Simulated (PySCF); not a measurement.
| atom | x (Å) | y (Å) | z (Å) |
| --- | --- | --- | --- |
| At | 0.0000 | 0.0000 | 1.4040 |
| At | 0.0000 | 0.0000 | -1.4040 |

Core potentials replace the inner electrons of At.

Level of theory: UKS r2SCAN, At def2-SVP with ECP60; non-relativistic Hamiltonian with scalar-relativistic core potentials where named; density fitting in PySCF 2.14.0.

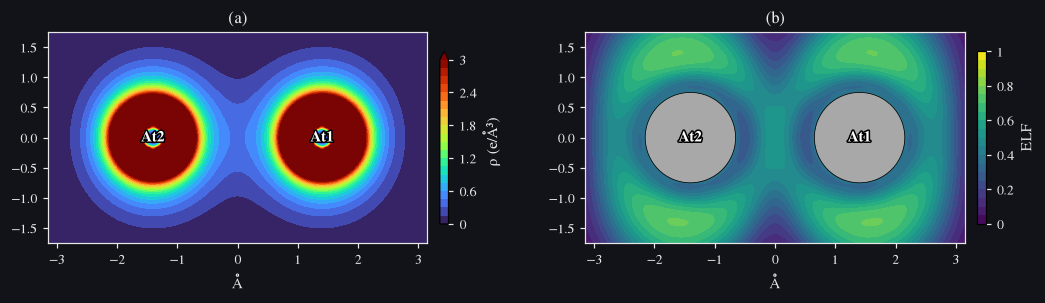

At2 (charge +1, doublet). (a) electron density; (b) electron localisation function on a plane that holds the molecular axis. Grey discs cover the atomic cores in the ELF map.

**Describe what can be read from this map.**

The plane passes through At nuclei. At–At (2.81 Å): the density is about 0.43 e/Å³ at the midpoint; the ELF reaches about 0.55 near the midpoint.

The PySCF run behind this (2 atoms in its input) took 4.7 s on 2 threads of Arm Neoverse V1. The host was shared with other jobs.
